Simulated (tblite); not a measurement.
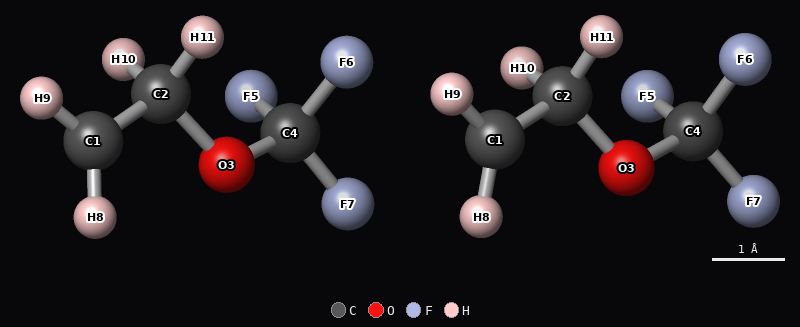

Two geometries of C3H4F3O (multiplicity 2), drawn at one scale. One is the start of a relaxation, the other its converged end. The picture is a ball-and-stick view, seen from a free direction.

Computed with GFN2-xTB geometry optimisation, gas phase in tblite 0.8.0. 

**Which of the two is the end point?**

The left one is the relaxed one. The energy falls by 6.40 kcal/mol in 46 geometry steps. H8 moves most after the best rigid fit: 0.22 Å. Largest moves by element: H 0.22 Å, F 0.09 Å, O 0.08 Å, C 0.07 Å. Near-neighbour distances that change, for instance: O3–C4 1.418 → 1.313 Å, C2–O3 1.398 → 1.442 Å, C1–C2 1.494 → 1.466 Å, C1–H8 1.089 → 1.069 Å. Bond angles that change, for instance: C2–O3–C4 110.5° → 115.7°, O3–C4–F6 109.8° → 114.0°, F5–C4–F6 108.5° → 104.6°.

Time and hardware: the GFN2-xTB geometry optimisation behind this (11 atoms in its input) took 0.15 s on one thread of Arm Neoverse V2, with a peak memory of 0.18 GiB. The host was shared with other jobs.
